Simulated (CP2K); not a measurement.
# CH6SSi (SMILES [SiH3]CS), step by step, part 2 of 2

CP2K 2026.2. The steps go on from the part before.

## (3) A short trajectory at PM6 (NVT dynamics, thermostat NOSE) (run 2)

qs.inp reads:

```
&global
  project_name qs
  run_type MD
  print_level LOW
  seed 6734
&end global

&force_eval
  method QUICKSTEP
  &dft
    &qs
      method PM6
      eps_default 1.0E-10
      &se
        &coulomb
          cutoff [angstrom] 50
          rc_range [angstrom] 0
        &end coulomb
        &exchange
          cutoff [angstrom] 50
          rc_range [angstrom] 0
        &end exchange
      &end se
    &end qs
    ! isolated system
    &poisson
      periodic NONE
      poisson_solver ANALYTIC
    &end poisson
    &scf
      scf_guess ATOMIC
      eps_scf 1.0E-07
      max_scf 100
      &diagonalization
        algorithm STANDARD
      &end diagonalization
      &mixing
        method DIRECT_P_MIXING
        alpha 0.4
      &end mixing
    &end scf
    &print
      &moments
        periodic F
        reference COM
        max_moment 1
      &end moments
      &mulliken OFF
      &end mulliken
      &hirshfeld OFF
      &end hirshfeld
    &end print
  &end dft
  ! structure
  &subsys
    ! box in angstrom
    &cell
      abc 19.3 18.1 20.3
      periodic NONE
    &end cell
    &coord
      Si     8.852608     9.303471     9.223633
      C     10.594300     9.101832     9.886679
      S     10.195496     8.052245    11.301832
      H      8.248628     7.993988     8.886457
      H      8.905578    10.106012     7.980029
      H      8.002733    10.034784    10.190771
      H     11.297268     8.572156     9.209290
      H     11.114712    10.040978    10.147191
      H     10.388316     8.914280    12.319971
    &end coord
  &end subsys
&end force_eval

&motion
  &md
    ensemble NVT
    steps 50
    timestep 0.5
    temperature 100
    &thermostat
      type NOSE
      region GLOBAL
      &nose
        length 3
        timecon [fs] 50
      &end nose
    &end thermostat
  &end md
  &print
    &trajectory
      &each
        md 1
      &end each
    &end trajectory
    &forces ON
      &each
        md 1
      &end each
    &end forces
    &restart OFF
    &end restart
    &restart_history OFF
    &end restart_history
  &end print
&end motion
```

Run with:

```
$ OMP_NUM_THREADS=1 cp2k.psmp -i qs.inp > qs.out 2>&1
```

The program printed:

```text
CP2K| version string:                                       CP2K version 2026.2
 CP2K| Input file name                                                    qs.inp

 GLOBAL| Basis set file name                                           BASIS_SET
 GLOBAL| Potential file name                                           POTENTIAL
 GLOBAL| Coordinate file name                                      __STD_INPUT__
 GLOBAL| Method name                                                        CP2K
 GLOBAL| Project name                                                         qs
 GLOBAL| Run type                                                             MD
 GLOBAL| FFT library                                                       FFTW3
 GLOBAL| Diagonalization library                                       ScaLAPACK
 GLOBAL| Global print level                                                  LOW
 GLOBAL| Total number of message passing processes                             1
 GLOBAL| Number of threads for this process                                    1
 GLOBAL| CPU model name                                                  UNKNOWN

 GENERATE|  Preliminary Number of Bonds generated:                             0
 GENERATE|  Achieved consistency in connectivity generation.

                                   2008 - 2015

 SEMIEMPIRICAL|                             Coulomb Integral cutoff/taper values
 SEMIEMPIRICAL| Cutoff [a.u.]                                             94.486
 SEMIEMPIRICAL| Taper  [a.u.]                                             94.486
 SEMIEMPIRICAL| Range  [a.u.]                                              0.000

 SEMIEMPIRICAL|                            Exchange Integral cutoff/taper values
 SEMIEMPIRICAL| Cutoff [a.u.]                                             94.486
 SEMIEMPIRICAL| Taper  [a.u.]                                             94.486
 SEMIEMPIRICAL| Range  [a.u.]                                              0.000

 TOTAL NUMBERS AND MAXIMUM NUMBERS

  Total number of            - Atomic kinds:                                   4
                             - Atoms:                                          9
                             - Shell sets:                                    14
                             - Shells:                                        14
                             - Primitive Cartesian functions:                 84
                             - Cartesian basis functions:                     30
                             - Spherical basis functions:                     28

  Maximum angular momentum of the orbital basis functions:                     2

 SCF PARAMETERS         Density guess:                                    ATOMIC
                        --------------------------------------------------------
                        max_scf:                                             100
                        max_scf_history:                                       0
                        max_diis:                                              4
                        --------------------------------------------------------
                        eps_scf:                                        1.00E-07
                        eps_scf_history:                                0.00E+00
                        eps_diis:                                       1.00E-01
                        eps_eigval:                                     1.00E-05
                        --------------------------------------------------------
                        level_shift [a.u.]:                             0.000000
                        --------------------------------------------------------
                        Mixing method:                           DIRECT_P_MIXING
                        --------------------------------------------------------
                        No outer SCF

 MD_PAR| Molecular dynamics protocol (MD input parameters)
 MD_PAR| Ensemble type                                                       NVT
 MD_PAR| Number of time steps                                                 50
 MD_PAR| Time step [fs]                                                 0.500000
 MD_PAR| Temperature [K]                                              100.000000
 MD_PAR| Temperature tolerance [K]                                      0.000000
 MD_PAR| Print MD information every                                    1 step(s)
 MD_PAR| File type   Print frequency [steps]                          File names
 MD_PAR| Coordinates          1                                     qs-pos-1.xyz
 MD_PAR| Velocities           1                                     qs-vel-1.xyz
 MD_PAR| Energies             1                                        qs-1.ener
 MD_PAR| Dump                20                                     qs-1.restart

 ROT| Rotational analysis information
 ROT| Principal axes and moments of inertia [a.u.]
 ROT|                           1                   2                   3
 ROT| Eigenvalues      1.88262216520E+05   8.85539661124E+05   9.94875221273E+05
 ROT|      x              0.489710349288     -0.863087159158      0.123548895167
 ROT|      y             -0.433114228080     -0.363794612810     -0.824660866736
 ROT|      z              0.756700627220      0.350334176733     -0.551969315613
 ROT| Number of rotovibrational vectors                                        6

[... 38 lines left out ...]
  Step     Update method      Time    Convergence         Total energy    Change
[... 48 lines left out ...]
 SE_DIPOLE| Derivative [a.u.]       0.00007003      -0.00035628       0.00008832
[... 72 lines left out ...]
 SE_DIPOLE| Moment [Debye]         -0.80161800      -1.26786080      -0.07537711
[... 71 lines left out ...]
 SE_DIPOLE| Moment [a.u.]          -0.32153761      -0.50649788      -0.03559732
[... 75 lines left out ...]
 SE_DIPOLE| Dipole type                                             non-periodic
[... 68 lines left out ...]
  Heat of formation [kcal/mol]:                                -5.56046008189017
[... 61 lines left out ...]
  Total energy [eV]:                                         -451.63500328430916
[... 57 lines left out ...]
  *** SCF run converged in    14 steps ***
[... 47 lines left out ...]
  Step     Update method      Time    Convergence         Total energy    Change
[... 40 lines left out ...]
 SE_DIPOLE| Derivative [a.u.]       0.00011036      -0.00020076       0.00011936
[... 73 lines left out ...]
 SE_DIPOLE| Moment [Debye]         -0.88233041      -1.35998090      -0.15909556
[... 74 lines left out ...]
 SE_DIPOLE| Moment [a.u.]          -0.34871747      -0.53578007      -0.06525037
[... 74 lines left out ...]
 SE_DIPOLE| Dipole type                                             non-periodic
[... 73 lines left out ...]
  Heat of formation [kcal/mol]:                                -4.82671263510782
[... 71 lines left out ...]
  Total energy [eV]:                                         -451.60791537125533
[... 66 lines left out ...]
  *** SCF run converged in    23 steps ***
[... 47 lines left out ...]
  Step     Update method      Time    Convergence         Total energy    Change
[... 42 lines left out ...]
 SE_DIPOLE| Derivative [a.u.]       0.00014193       0.00005336       0.00009286
[... 74 lines left out ...]
 SE_DIPOLE| Moment [Debye]         -0.87373599      -1.33153530      -0.18698645
[... 79 lines left out ...]
  Heat of formation [kcal/mol]:                                -5.42709200361267
[... 61 lines left out ...]
  Total energy [eV]:                                         -451.63844860661203
[... 57 lines left out ...]
  *** SCF run converged in    14 steps ***
[... 47 lines left out ...]
  Step     Update method      Time    Convergence         Total energy    Change
[... 31 lines left out ...]
 SE_DIPOLE| Derivative [a.u.]       0.00002296       0.00020913      -0.00003053
[... 60 lines left out ...]
 SE_DIPOLE| Moment [Debye]         -0.62431064      -1.29862542      -0.07548613
[... 63 lines left out ...]
 SE_DIPOLE| Moment [a.u.]          -0.23682169      -0.50512498      -0.01982055
[... 63 lines left out ...]
 SE_DIPOLE| Dipole type                                             non-periodic
[... 62 lines left out ...]
  Heat of formation [kcal/mol]:                                -5.31718287870806
[... 72 lines left out ...]
  Total energy [eV]:                                         -451.62648411856276
[... 68 lines left out ...]
  *** SCF run converged in    25 steps ***
[... 47 lines left out ...]
  Step     Update method      Time    Convergence         Total energy    Change
[... 44 lines left out ...]
 SE_DIPOLE| Derivative [a.u.]      -0.00000405       0.00014886       0.00008655
[... 76 lines left out ...]
 SE_DIPOLE| Moment [Debye]         -0.48777536      -1.22107515       0.10971226
[... 76 lines left out ...]
 SE_DIPOLE| Moment [a.u.]          -0.18695559      -0.48006946       0.05303718
[... 76 lines left out ...]
 SE_DIPOLE| Dipole type                                             non-periodic
[... 75 lines left out ...]
  Heat of formation [kcal/mol]:                                -4.80409683842973
[... 74 lines left out ...]
  Total energy [eV]:                                         -451.60876125095393
[... 70 lines left out ...]
  *** SCF run converged in    27 steps ***
[... 47 lines left out ...]
  Step     Update method      Time    Convergence         Total energy    Change
[... 43 lines left out ...]
 SE_DIPOLE| Derivative [a.u.]      -0.00006411      -0.00015943       0.00011526
[... 17 lines left out ...]
 --------------------------
 MD STEP:           50 / 50
 --------------------------

 Extrapolation method: ASPC

 Number of electrons:                                                         20
 Number of occupied orbitals:                                                 10
 Number of molecular orbitals:                                                10

 Number of orbital functions:                                                 28
 Number of independent orbital functions:                                     28

 SCF WAVEFUNCTION OPTIMIZATION

  Step     Update method      Time    Convergence         Total energy    Change
  ------------------------------------------------------------------------------
     1 P_Mix/Diag. 0.40E+00    0.0     0.00004430       -16.5961097398 -1.66E+01
     2 P_Mix/Diag. 0.40E+00    0.0     0.00003343       -16.5961097442 -4.46E-09
     3 DIIS/Diag.  0.34E-05    0.0     0.00004541       -16.5961097477 -3.47E-09
     4 DIIS/Diag.  0.18E-05    0.0     0.00000274       -16.5961097560 -8.30E-09
     5 DIIS/Diag.  0.15E-05    0.0     0.00001816       -16.5961097561 -4.35E-11
     6 DIIS/Diag.  0.35E-05    0.0     0.00002786       -16.5961097559  1.68E-10
     7 DIIS/Diag.  0.49E-05    0.0     0.00001753       -16.5961097555  3.67E-10
     8 DIIS/Diag.  0.55E-06    0.0     0.00000181       -16.5961097562 -6.39E-10
     9 DIIS/Diag.  0.40E-06    0.0     0.00000109       -16.5961097562 -2.28E-12
    10 DIIS/Diag.  0.31E-06    0.0     0.00000033       -16.5961097562 -8.92E-13
    11 DIIS/Diag.  0.33E-06    0.0     0.00000019       -16.5961097562  2.31E-13
    12 DIIS/Diag.  0.31E-06    0.0     0.00000055       -16.5961097562 -1.56E-13
    13 DIIS/Diag.  0.27E-06    0.0     0.00000029       -16.5961097562 -3.80E-13
    14 DIIS/Diag.  0.24E-06    0.0     0.00000014       -16.5961097562 -1.88E-13
    15 DIIS/Diag.  0.23E-06    0.0     0.00000023       -16.5961097562 -5.68E-14
    16 DIIS/Diag.  0.20E-06    0.0     0.00000024       -16.5961097562 -1.14E-13
    17 DIIS/Diag.  0.18E-06    0.0     0.00000018       -16.5961097562 -1.14E-13
    18 DIIS/Diag.  0.17E-06    0.0     0.00000015       -16.5961097562 -5.68E-14
    19 DIIS/Diag.  0.15E-06    0.0     0.00000016       -16.5961097562 -8.53E-14
    20 DIIS/Diag.  0.14E-06    0.0     0.00000014       -16.5961097562 -3.20E-14
    21 DIIS/Diag.  0.13E-06    0.0     0.00000012       -16.5961097562 -3.55E-14
    22 DIIS/Diag.  0.12E-06    0.0     0.00000011       -16.5961097562 -4.97E-14
    23 DIIS/Diag.  0.11E-06    0.0     0.00000011       -16.5961097562 -2.49E-14
    24 DIIS/Diag.  0.97E-07    0.0     0.00000010       -16.5961097562 -3.20E-14

  *** SCF run converged in    24 steps ***

  Core-core repulsion energy [eV]:                            897.81719109322569
  Core Hamiltonian energy [eV]:                              -683.06100988570643
  Two-electron integral energy [eV]:                        -1332.71858861615829
  Electronic energy [eV]:                                   -1349.42030419378557

  Total energy [eV]:                                         -451.60311310055988

  Atomic reference energy [eV]:                               451.40085564624565
  Heat of formation [kcal/mol]:                                -4.66416806911211

 SE_DIPOLE| Dipole type                                             non-periodic
 SE_DIPOLE| Moment [a.u.]          -0.17447093      -0.50184476       0.10363814
 SE_DIPOLE| Moment [Debye]         -0.44346084      -1.27556203       0.26342185
 SE_DIPOLE| Derivative [a.u.]      -0.00006212      -0.00018419       0.00012558

 ENERGY| Total FORCE_EVAL ( QS ) energy [hartree]            -16.596109756165575

 MD| ***************************************************************************
 MD| Step number                                                              50
 MD| Time [fs]                                                         25.000000
 MD| Conserved quantity [hartree]                            -0.165946758856E+02
 MD| ---------------------------------------------------------------------------
 MD|                                          Instantaneous             Averages
 MD| CPU time per MD step [s]                      0.039279             0.037134
 MD| Energy drift per atom [K]           0.161570039370E+00   0.216507778595E+00
 MD| Potential energy [hartree]         -0.165961097562E+02  -0.165966663745E+02
 MD| Kinetic energy [hartree]            0.190621266673E-02   0.211479652213E-02
 MD| Temperature [K]                              57.327013            63.599917
 MD| ***************************************************************************
 MD| Estimated peak process memory after this step [MiB]                     141

 MEMORY| Estimated peak process memory [MiB]                                 141

 -------------------------------------------------------------------------------
 -                                                                             -
 -                                T I M I N G                                  -
 -                                                                             -
 -------------------------------------------------------------------------------
 SUBROUTINE                       CALLS  ASD         SELF TIME        TOTAL TIME
                                MAXIMUM       AVERAGE  MAXIMUM  AVERAGE  MAXIMUM
 CP2K                                 1  1.0    0.003    0.003    1.869    1.869
 qs_mol_dyn_low                       1  2.0    0.005    0.005    1.861    1.861
 qs_forces                           51  4.0    0.004    0.004    1.734    1.734
 velocity_verlet                     50  3.0    0.007    0.007    1.699    1.699
 qs_energies                         51  5.0    0.002    0.002    1.617    1.617
 scf_env_do_scf                      51  6.0    0.002    0.002    1.505    1.505
 scf_env_do_scf_inner_loop         1129  7.0    0.051    0.051    1.504    1.504
 qs_scf_new_mos                    1129  8.0    0.008    0.008    0.955    0.955
 calculate_dm_sparse               1179  9.0    0.002    0.002    0.514    0.514
 cp_dbcsr_plus_fm_fm_t             1179 10.0    0.008    0.008    0.510    0.510
 rebuild_ks_matrix                 1180  8.8    0.002    0.002    0.445    0.445
 build_se_fock_matrix              1180  9.8    0.010    0.010    0.443    0.443
 qs_ks_update_qs_env               1129  8.0    0.004    0.004    0.410    0.410
 dbcsr_multiply_generic            1179 11.0    0.030    0.030    0.405    0.405
 build_fock_matrix_coulomb         1180 10.8    0.101    0.101    0.300    0.300
 -------------------------------------------------------------------------------

 -------------------------------------------------------------------------------
```

It took 2.1 s on 1 thread of Arm Neoverse V1, shared host.

Step by step:

```csv
step,potential energy change (eV),largest force (eV/Å),temperature (K)
0,0.0000,0.0052,100
3,0.0104,0.4973,90
6,0.0306,0.7758,69
9,0.0441,0.7551,55
12,0.0511,0.5057,47
15,0.0607,0.5468,38
18,0.0699,0.7063,28
21,0.0666,0.8515,32
24,0.0519,0.8750,49
27,0.0377,0.7373,66
30,0.0281,0.7886,78
33,0.0206,0.7336,88
36,0.0184,0.5001,92
39,0.0276,0.5513,84
42,0.0421,0.8366,69
45,0.0493,0.8835,63
48,0.0511,0.6358,62
50,0.0559,0.5121,57
```

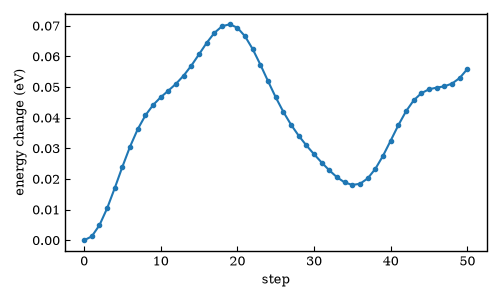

Energy along the run.

## (4) Outcome

What follows sums up all 2 parts.

```
                                      quantity          value
           run 1, PM6: total energy at the end   -16.59816 Eh
                     run 1, PM6: dipole moment         1.48 D
                 run 1, PM6: heat of formation  -6.0 kcal/mol
run 2, PM6: potential energy of the last frame   -16.59611 Eh
```

In words: The optimisation (run 1, PM6) took 30 steps. The run spans only 25 fs, so it is not equilibrated: the temperature averages 74 K over its second half, against 100 K at the start, as kinetic energy flows into the vibrations of a start near a minimum.
